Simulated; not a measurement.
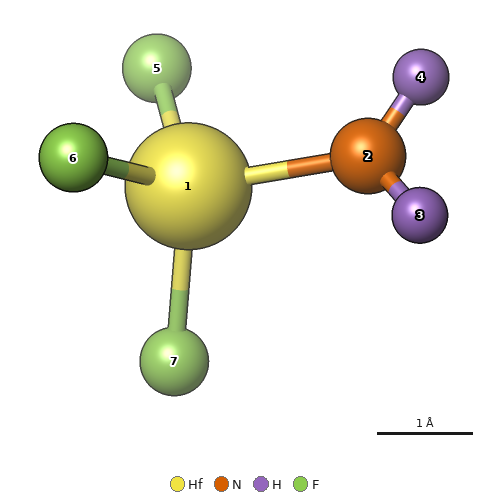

**Figure 1.** The input geometry (ball-and-stick view, seen at a tilt; atoms are numbered from 1 in the order of the input). Sticks mark near contacts. Bond lengths as drawn: F–Hf 1.91 to 1.92 Å, Hf–N 2.02 Å and H–N 1.02 Å.

**Molecular dynamics of HfNH₂F₃**

The run: molecular dynamics of HfNH₂F₃. Method and program: RKS PBE0/def2-SVP.

One setting was made poor on purpose. It belongs to a series of runs on one base structure; here: dynamics from the start. Figures and captions count atoms from 1; the log counts them from 0 in places.

### Output
```
Engine: dft, aarch64-unknown-linux-gnu
Functional definition: PBE0
  parameter a = 0.25
  parameter kappa = 0.804
  parameter beta = 0.06672455060314922
  exchange = (1 - a)*pbe_x(kappa = kappa, mu = beta*pi^2/3) + a*exact_x
  correlation = pbe_c(beta = beta)
1026 factors; integrals over basis functions are off by at most 3.4e-4 eV
mean field evaluation 1: about -10959.6864 eV, gradient 7.8e1 eV
mean field evaluation 2: about -10926.2395 eV, gradient 1.5e2 eV
mean field evaluation 4: about -10970.4961 eV, gradient 3.4e0 eV
mean field evaluation 8: about -10970.5668 eV, gradient 2.8e-1 eV
mean field evaluation 16: about -10970.5669 eV, gradient 3.4e-5 eV
mean field -10970.56692574 eV, -403.1608984037 hartree, gradient 3.3e-5 eV, S^2 0.000000; 0 other end points of the search recorded, 0 dependent functions left out
the calculation of the forces begins
reference -10970.56698202 eV, -403.1609004719 hartree; 24, 24 occupied and 74, 74 virtual orbitals, 1026 factors
md step     0: t =     0.00 fs  T =   600.0 K  F+E_penalty+E_count = -10970.56692574 eV  E_kin = 0.542892 eV  (28 SCF iters)
these checks for a lower state are left out or cut short: starts, cluster_reference, orbital_swaps, neighbouring_geometries, increment
1026 factors; integrals over basis functions are off by at most 3.3e-4 eV
mean field -10970.14317193 eV, -403.1453257383 hartree, gradient 2.3e-5 eV, S^2 0.000000; 0 other end points of the search recorded, 0 dependent functions left out
[... from here on the field's lines of each further geometry are left out, up to the last ...]
md step     1: t =     2.50 fs  T =   554.5 K  F+E_penalty+E_count = -10970.14317193 eV  E_kin = 0.501736 eV  (29 SCF iters)
md step     2: t =     5.00 fs  T =   810.1 K  F+E_penalty+E_count = -10969.52042830 eV  E_kin = 0.732953 eV  (35 SCF iters)
md step     3: t =     7.50 fs  T =   520.8 K  F+E_penalty+E_count = -10969.19229074 eV  E_kin = 0.471223 eV  (30 SCF iters)
md step     4: t =    10.00 fs  T =  1078.8 K  F+E_penalty+E_count = -10970.27878641 eV  E_kin = 0.976165 eV  (34 SCF iters)
md step     5: t =    12.50 fs  T =  6108.1 K  F+E_penalty+E_count = -10966.80604714 eV  E_kin = 5.526696 eV  (34 SCF iters)
md step     6: t =    15.00 fs  T = 27816.9 K  F+E_penalty+E_count = -10963.77289766 eV  E_kin = 25.169328 eV  (47 SCF iters)
md step     7: t =    17.50 fs  T = 24067.7 K  F+E_penalty+E_count = -10962.29366875 eV  E_kin = 21.776902 eV  (75 SCF iters)
md step     8: t =    20.00 fs  T = 22439.3 K  F+E_penalty+E_count = -10962.11826619 eV  E_kin = 20.303509 eV  (64 SCF iters)
md step     9: t =    22.50 fs  T = 21889.9 K  F+E_penalty+E_count = -10962.08301893 eV  E_kin = 19.806393 eV  (104 SCF iters)
md step    10: t =    25.00 fs  T = 21750.0 K  F+E_penalty+E_count = -10962.17263926 eV  E_kin = 19.679847 eV  (79 SCF iters)
md step    11: t =    27.50 fs  T = 21118.3 K  F+E_penalty+E_count = -10962.27912848 eV  E_kin = 19.108233 eV  (206 SCF iters)
md step    12: t =    30.00 fs  T = 20197.9 K  F+E_penalty+E_count = -10962.27792435 eV  E_kin = 18.275498 eV  (98 SCF iters)
md step    13: t =    32.50 fs  T = 19141.8 K  F+E_penalty+E_count = -10962.19464592 eV  E_kin = 17.319902 eV  (78 SCF iters)
md step    14: t =    35.00 fs  T = 17856.9 K  F+E_penalty+E_count = -10962.06091773 eV  E_kin = 16.157264 eV  (80 SCF iters)
md step    15: t =    37.50 fs  T = 16386.6 K  F+E_penalty+E_count = -10961.91631450 eV  E_kin = 14.826939 eV  (57 SCF iters)
md step    16: t =    40.00 fs  T = 15675.9 K  F+E_penalty+E_count = -10961.80844207 eV  E_kin = 14.183842 eV  (60 SCF iters)
md step    17: t =    42.50 fs  T = 14511.0 K  F+E_penalty+E_count = -10961.74625919 eV  E_kin = 13.129869 eV  (53 SCF iters)
md step    18: t =    45.00 fs  T = 13649.6 K  F+E_penalty+E_count = -10961.73459197 eV  E_kin = 12.350474 eV  (50 SCF iters)
md step    19: t =    47.50 fs  T = 12899.5 K  F+E_penalty+E_count = -10961.75558314 eV  E_kin = 11.671740 eV  (53 SCF iters)
md step    20: t =    50.00 fs  T = 13393.8 K  F+E_penalty+E_count = -10961.81257117 eV  E_kin = 12.119022 eV  (48 SCF iters)
md step    21: t =    52.50 fs  T = 12770.4 K  F+E_penalty+E_count = -10961.82500168 eV  E_kin = 11.554894 eV  (46 SCF iters)
md step    22: t =    55.00 fs  T = 11844.1 K  F+E_penalty+E_count = -10961.86129609 eV  E_kin = 10.716786 eV  (39 SCF iters)
md step    23: t =    57.50 fs  T = 11274.7 K  F+E_penalty+E_count = -10961.82498398 eV  E_kin = 10.201555 eV  (50 SCF iters)
md step    24: t =    60.00 fs  T = 10445.4 K  F+E_penalty+E_count = -10961.80664607 eV  E_kin = 9.451247 eV  (46 SCF iters)
md step    25: t =    62.50 fs  T = 10126.1 K  F+E_penalty+E_count = -10961.77071389 eV  E_kin = 9.162334 eV  (44 SCF iters)
md step    26: t =    65.00 fs  T =  9230.1 K  F+E_penalty+E_count = -10961.69724980 eV  E_kin = 8.351542 eV  (44 SCF iters)
md step    27: t =    67.50 fs  T =  8183.8 K  F+E_penalty+E_count = -10961.69617032 eV  E_kin = 7.404850 eV  (46 SCF iters)
md step    28: t =    70.00 fs  T =  7557.9 K  F+E_penalty+E_count = -10961.69881202 eV  E_kin = 6.838543 eV  (47 SCF iters)
md step    29: t =    72.50 fs  T =  7488.3 K  F+E_penalty+E_count = -10961.76316180 eV  E_kin = 6.775598 eV  (46 SCF iters)
md step    30: t =    75.00 fs  T =  7408.4 K  F+E_penalty+E_count = -10961.87084564 eV  E_kin = 6.703311 eV  (48 SCF iters)
md step    31: t =    77.50 fs  T =  7298.5 K  F+E_penalty+E_count = -10961.90729385 eV  E_kin = 6.603855 eV  (52 SCF iters)
md step    32: t =    80.00 fs  T =  6694.9 K  F+E_penalty+E_count = -10961.91450346 eV  E_kin = 6.057699 eV  (56 SCF iters)
md step    33: t =    82.50 fs  T =  6480.8 K  F+E_penalty+E_count = -10961.97654456 eV  E_kin = 5.863958 eV  (63 SCF iters)
md step    34: t =    85.00 fs  T =  6190.2 K  F+E_penalty+E_count = -10961.87832188 eV  E_kin = 5.601048 eV  (65 SCF iters)
md step    35: t =    87.50 fs  T =  5907.4 K  F+E_penalty+E_count = -10961.81672640 eV  E_kin = 5.345135 eV  (65 SCF iters)
md step    36: t =    90.00 fs  T =  5833.9 K  F+E_penalty+E_count = -10961.91730020 eV  E_kin = 5.278661 eV  (65 SCF iters)
md step    37: t =    92.50 fs  T =  5909.0 K  F+E_penalty+E_count = -10961.67663834 eV  E_kin = 5.346589 eV  (64 SCF iters)
md step    38: t =    95.00 fs  T =  6045.5 K  F+E_penalty+E_count = -10961.53828259 eV  E_kin = 5.470131 eV  (49 SCF iters)
md step    39: t =    97.50 fs  T =  5995.4 K  F+E_penalty+E_count = -10961.62462151 eV  E_kin = 5.424786 eV  (50 SCF iters)
the calculation of the forces begins
reference -10961.58797100 eV, -402.8309279031 hartree; 24, 24 occupied and 74, 74 virtual orbitals, 1021 factors
1021 factors; integrals over basis functions are off by at most 3.8e-4 eV
mean field evaluation 608: about -10949.3435 eV, gradient 4.1e1 eV
mean field evaluation 640: about -10956.6765 eV, gradient 2.3e1 eV
mean field -10961.58790071 eV, -402.8309253200 hartree, gradient 2.2e-5 eV, S^2 0.000000; 4 other end points of the search recorded, 0 dependent functions left out
the calculation of the forces begins
reference -10961.58797100 eV, -402.8309279031 hartree; 24, 24 occupied and 74, 74 virtual orbitals, 1021 factors
md step    40: t =   100.00 fs  T =  5886.8 K  F+E_penalty+E_count = -10961.58790071 eV  E_kin = 5.326530 eV  (149 SCF iters)
```

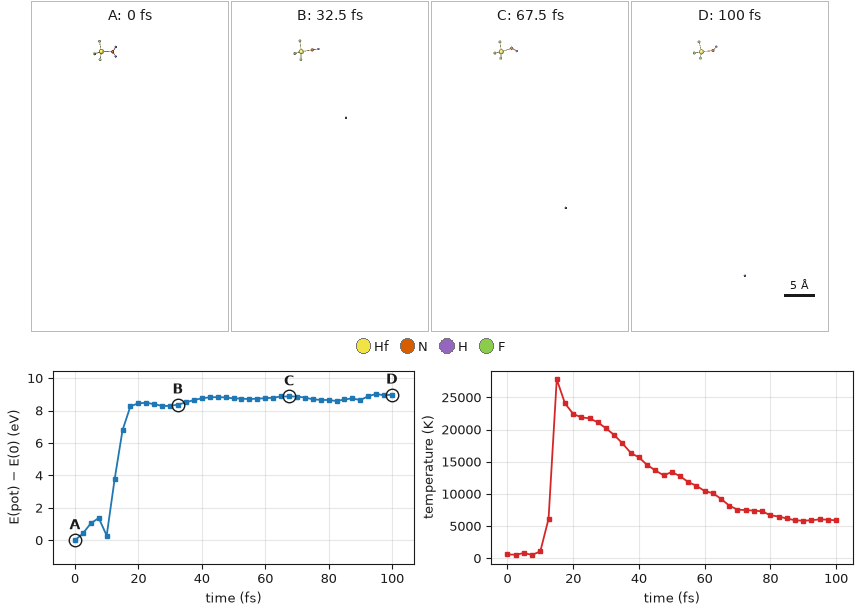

**Figure 2.** Frames of the molecular dynamics (ball-and-stick, seen at a tilt) above the curves, on which the letters mark them. The trajectory kept here has 41 frames over 100 fs. The temperature starts at 600 K, ranges from 521 to 27817 K and averages 8189 K over the second half. The potential energy ends 8.979 eV above its first value. After an unweighted best fit of the last frame on the first, the root-mean-square displacement is 13.55 Å, and H3 has moved furthest (33.07 Å).

```
Total energy: -10961.58797100 eV, -402.8309279031 hartree
Atom 0 at     0.172776     0.002013    -0.095033 Å, force     0.388391     0.854201     0.286940 eV/Å
Atom 1 at     1.314580    -0.091971     1.665668 Å, force    -8.857946    -1.433329    -3.353645 eV/Å
Atom 2 at   -29.340020    -8.056163    26.874135 Å, force     0.000834     0.000214    -0.000704 eV/Å
Atom 3 at     2.173863     0.069716     1.876089 Å, force     7.902811     1.439470     2.129457 eV/Å
Atom 4 at     1.482539     0.162163    -1.483783 Å, force    -0.430063     0.074469     0.392190 eV/Å
Atom 5 at    -0.901313     1.684416    -0.133327 Å, force     0.869217    -1.643606     0.098871 eV/Å
Atom 6 at    -0.620673    -1.702374    -0.584039 Å, force     0.126756     0.708581     0.446890 eV/Å
Dipole moment:    -1.355184    -0.405059     1.626135 e Å
```

### Trajectory as extended XYZ (Å, eV, eV/Å), 14 of the 41 frames kept, from step=0 to step=40
```
7
Properties=species:S:1:pos:R:3:forces:R:3 step=0 time_fs=0.0 energy=-10970.56693 temperature=600.0
Hf    0.0150   -0.0120    0.0346    0.0013  -0.0041   0.0058
N     0.0132   -0.0176    2.0521   -0.0044   0.0045  -0.0047
H    -0.7797   -0.2463    2.6484   -0.0015  -0.0026   0.0000
H     0.7948    0.2455    2.6490    0.0045   0.0005   0.0002
F     1.8442    0.0364   -0.5228   -0.0009  -0.0003  -0.0009
F    -0.9188    1.5395   -0.5933    0.0001   0.0020   0.0007
F    -0.9668   -1.5457   -0.5558    0.0009  -0.0002  -0.0011
7
Properties=species:S:1:pos:R:3:forces:R:3 step=3 time_fs=7.5 energy=-10969.19229 temperature=520.8
Hf    0.0283   -0.0228    0.0306   -2.0370   2.2952  -0.1981
N    -0.0106   -0.0217    2.0029   -2.5719  -1.3596   5.6940
H    -0.9771   -0.3511    2.8446    3.9821   1.3989  -3.7940
H     0.8054    0.0900    2.6663   -1.0986  -0.0617  -0.9310
F     1.7899    0.0728   -0.5534    1.7794  -0.0300  -0.5193
F    -0.9543    1.5889   -0.5538    0.6137  -1.0720   0.2825
F    -0.9403   -1.5323   -0.5010   -0.6678  -1.1709  -0.5342
7
Properties=species:S:1:pos:R:3:forces:R:3 step=6 time_fs=15.0 energy=-10963.77290 temperature=27816.9
Hf    0.0341   -0.0278    0.0190   -3.2369   2.4682  -0.0731
N     0.0326   -0.0402    1.9647   -0.8380  -0.2822   2.0082
H    -1.8910   -0.5797    3.6554    1.5124   0.3832  -1.3614
H     0.8308   -0.0410    2.5853    0.0489  -0.0491   0.9563
F     1.7581    0.0988   -0.5860    2.8449   0.0226  -0.9022
F    -0.9539    1.5987   -0.4966    0.5351  -0.9807   0.1320
F    -0.9206   -1.5480   -0.4671   -0.8665  -1.5619  -0.7598
7
Properties=species:S:1:pos:R:3:forces:R:3 step=9 time_fs=22.5 energy=-10962.08302 temperature=21889.9
Hf    0.0337   -0.0209    0.0071   -1.3444   0.6134  -4.0640
N     0.2756   -0.0155    1.8405    0.0188   0.0846   3.4052
H    -5.3888   -1.5404    6.5392    0.0234   0.0065  -0.0228
H     0.8969   -0.1631    2.5961    0.6746  -0.1739   1.4330
F     1.7998    0.1211   -0.6435    0.9968   0.0001  -0.5320
F    -0.9322    1.5815   -0.4422   -0.0774   0.1521  -0.0388
F    -0.9294   -1.5965   -0.4573   -0.2919  -0.6829  -0.1807
7
Properties=species:S:1:pos:R:3:forces:R:3 step=12 time_fs=30.0 energy=-10962.27792 temperature=20197.9
Hf    0.0305   -0.0155   -0.0111    1.4826  -0.7939  -0.7656
N     0.5521   -0.0180    1.8767   -0.6413   0.2616  -0.6976
H    -8.7319   -2.3950    9.2479    0.0091   0.0024  -0.0078
H     0.9674   -0.2758    2.7349    0.5657  -0.3181   1.3768
F     1.8607    0.1204   -0.7157   -1.2380  -0.1481   0.1596
F    -0.9238    1.5854   -0.3847   -0.4193   0.3909  -0.1418
F    -0.9218   -1.6578   -0.4565    0.2411   0.6051   0.0764
7
Properties=species:S:1:pos:R:3:forces:R:3 step=15 time_fs=37.5 energy=-10961.91632 temperature=16386.6
Hf    0.0311   -0.0135   -0.0270    3.3144  -0.9580   1.3250
N     0.8037   -0.0281    1.9297   -1.4892   0.3726  -2.5477
H   -11.8263   -3.1586   11.8207    0.0051   0.0013  -0.0041
H     1.0307   -0.3257    2.8619    0.1991  -0.2812   0.6021
F     1.9014    0.1190   -0.7691   -2.4051  -0.2648   0.4347
F    -0.9292    1.6079   -0.3508   -0.1654  -0.1641   0.0009
F    -0.9005   -1.6930   -0.4735    0.5411   1.2943   0.1891
7
Properties=species:S:1:pos:R:3:forces:R:3 step=18 time_fs=45.0 energy=-10961.73459 temperature=13649.6
Hf    0.0390   -0.0140   -0.0343    3.2278  -0.5353   1.7420
N     0.9870   -0.0272    1.9264   -1.6475   0.3978  -2.4452
H   -14.6335   -3.8461   14.1936    0.0033   0.0008  -0.0027
H     1.0380   -0.3601    2.8845   -0.0616  -0.2713   0.2298
F     1.8623    0.1046   -0.8050   -2.0525  -0.2118   0.1719
F    -0.9319    1.6272   -0.3264    0.0960  -0.5909   0.0893
F    -0.8447   -1.7010   -0.5040    0.4345   1.2108   0.2150
7
Properties=species:S:1:pos:R:3:forces:R:3 step=22 time_fs=55.0 energy=-10961.86130 temperature=11844.1
Hf    0.0650   -0.0182   -0.0452    0.5369  -0.1209   1.9137
N     1.1368   -0.0018    1.8030   -1.5373  -0.2622  -0.1992
H   -18.1100   -4.7303   17.0554    0.0022   0.0005  -0.0018
H     0.9043   -0.4345    2.7250    0.1954   0.2222  -0.5902
F     1.7335    0.0913   -0.8469    0.9056   0.0557  -1.2820
F    -0.9236    1.6129   -0.3015   -0.0632  -0.2318   0.0455
F    -0.7424   -1.7021   -0.5276   -0.0397   0.3364   0.1139
7
Properties=species:S:1:pos:R:3:forces:R:3 step=25 time_fs=62.5 energy=-10961.77071 temperature=10126.1
Hf    0.0807   -0.0198   -0.0516   -0.6465   0.6641   1.0504
N     1.1736    0.0128    1.6521   -0.5597   0.2407   0.4057
H   -20.5119   -5.3028   18.9941    0.0017   0.0004  -0.0014
H     0.9742   -0.5063    2.4960    0.1407  -0.3971   0.8041
F     1.6799    0.0877   -0.9118    2.1835   0.1492  -2.0847
F    -0.8978    1.6048   -0.2777   -0.4430   0.3470  -0.0025
F    -0.6627   -1.6835   -0.5360   -0.6767  -1.0044  -0.1716
7
Properties=species:S:1:pos:R:3:forces:R:3 step=28 time_fs=70.0 energy=-10961.69881 temperature=7557.9
Hf    0.0935   -0.0160   -0.0556   -0.4495   0.6113  -0.9874
N     1.1778    0.0286    1.5434    0.3415   0.6334   1.5237
H   -22.5996   -5.8840   20.7756    0.0014   0.0004  -0.0012
H     1.2318   -0.5752    2.3292    0.4838  -0.8288   1.3887
F     1.6647    0.1021   -1.0167    1.4768   0.0980  -1.6202
F    -0.8696    1.5962   -0.2481   -0.9173   1.0287  -0.0356
F    -0.6151   -1.6814   -0.5381   -0.9366  -1.5430  -0.2680
7
Properties=species:S:1:pos:R:3:forces:R:3 step=31 time_fs=77.5 energy=-10961.90729 temperature=7298.5
Hf    0.1024   -0.0153   -0.0637    1.1466  -0.0846  -2.1781
N     1.1911    0.0293    1.5273   -0.2432   0.8729   0.6604
H   -24.4928   -6.3826   22.4214    0.0012   0.0003  -0.0010
H     1.6163   -0.5477    2.1956    1.0894  -1.0492   1.5593
F     1.6764    0.1185   -1.1648   -0.4685  -0.0249  -0.0354
F    -0.8541    1.6058   -0.2168   -0.9161   0.8832  -0.0009
F    -0.6008   -1.7170   -0.5471   -0.6095  -0.5977  -0.0042
7
Properties=species:S:1:pos:R:3:forces:R:3 step=34 time_fs=85.0 energy=-10961.87832 temperature=6190.2
Hf    0.1175   -0.0148   -0.0693    2.2720  -0.1744  -2.1822
N     1.2226    0.0215    1.5752   -2.4689   1.1749  -1.3050
H   -26.2527   -6.8903   23.9365    0.0011   0.0003  -0.0009
H     1.9449   -0.3852    2.0604    2.4316  -1.3244   1.7979
F     1.6837    0.1230   -1.3181   -1.8582  -0.0290   1.2799
F    -0.8602    1.6415   -0.1856   -0.2258  -0.2510   0.0382
F    -0.6029   -1.7527   -0.5624   -0.1518   0.6036   0.3721
7
Properties=species:S:1:pos:R:3:forces:R:3 step=37 time_fs=92.5 energy=-10961.67664 temperature=5909.0
Hf    0.1427   -0.0087   -0.0800    1.9730   0.4297  -1.1362
N     1.2755   -0.0127    1.6341   -6.6440   0.8374  -3.1855
H   -27.8262   -7.4862   25.4130    0.0009   0.0002  -0.0008
H     2.1221   -0.1623    1.9640    5.7279  -0.9849   2.3749
F     1.6170    0.1383   -1.4186   -1.7881  -0.0263   1.3385
F    -0.8845    1.6755   -0.1571    0.5533  -1.3045   0.0744
F    -0.6129   -1.7482   -0.5743    0.1769   1.0484   0.5346
7
Properties=species:S:1:pos:R:3:forces:R:3 step=40 time_fs=100.0 energy=-10961.58790 temperature=5886.8
Hf    0.1728    0.0020   -0.0950    0.3884   0.8542   0.2869
N     1.3146   -0.0920    1.6657   -8.8579  -1.4333  -3.3536
H   -29.3400   -8.0562   26.8741    0.0008   0.0002  -0.0007
H     2.1739    0.0697    1.8761    7.9028   1.4395   2.1295
F     1.4825    0.1622   -1.4838   -0.4301   0.0745   0.3922
F    -0.9013    1.6844   -0.1333    0.8692  -1.6436   0.0989
F    -0.6207   -1.7024   -0.5840    0.1268   0.7086   0.4469
```

This output came from the following input.

### Input file
```yaml
crystal:
  periodic: [false, false, false]
  atoms:
    - { symbol: Hf, position_ang: [0.015003, -0.011976, 0.034603] }
    - { symbol: "N", position_ang: [0.013169, -0.017592, 2.052057] }
    - { symbol: H, position_ang: [-0.779708, -0.246254, 2.648449] }
    - { symbol: H, position_ang: [0.794804, 0.245547, 2.648966] }
    - { symbol: F, position_ang: [1.84423, 0.036449, -0.522847] }
    - { symbol: F, position_ang: [-0.918787, 1.539519, -0.593332] }
    - { symbol: F, position_ang: [-0.966812, -1.545694, -0.555795] }
basis:
  gaussian: { orbitals: def2-SVP }
hamiltonian:
  xc: pbe0
md:
  timestep: 2.5
  n_steps: 40
  ensemble: nvt_langevin
  temperature: 700.0
  initial_velocities: maxwell_boltzmann
  seed: 463378
  friction: 0.01
```

Run as:
```bash
dft run input.yaml --threads 2 --pin off --max-ram 3072MiB --backend cpu --events-out ev --progress --plain --runs-dir out
```

### Key numbers

| quantity | value |
| --- | --- |
| outcome | finished |
| mean temperature over the second half | 8189 K |
| trajectory | 40 steps, 100 fs |
| ensemble | nvt_langevin |
| temperature in the input | 700.0 K |
| time step | 2.5 fs |
| potential energy (last step) | −10961.5880 eV |
| mean-field energy (last step) | −10961.5880 eV |
| largest force (length of the vector) (last step) | 9.579 eV/Å |
| hardware | 2 threads of Arm Neoverse V2, 24 GiB of memory available, shared host |
| wall time | 1.9 min (CPU time 3.8 min) |
| peak memory | 0.2 GiB |

A deliberately poor setting: time step. So short a trajectory is not equilibrated. The logged temperature at the start can lie below the typed one, since it is counted over all degrees of freedom. The temperature stays far from the 700 K of the thermostat over the second half: the run isn't equilibrated. The integration failed: the conserved energy drifts or the temperature runs away, so the later frames and the averages aren't results; the time step is too long for this system.
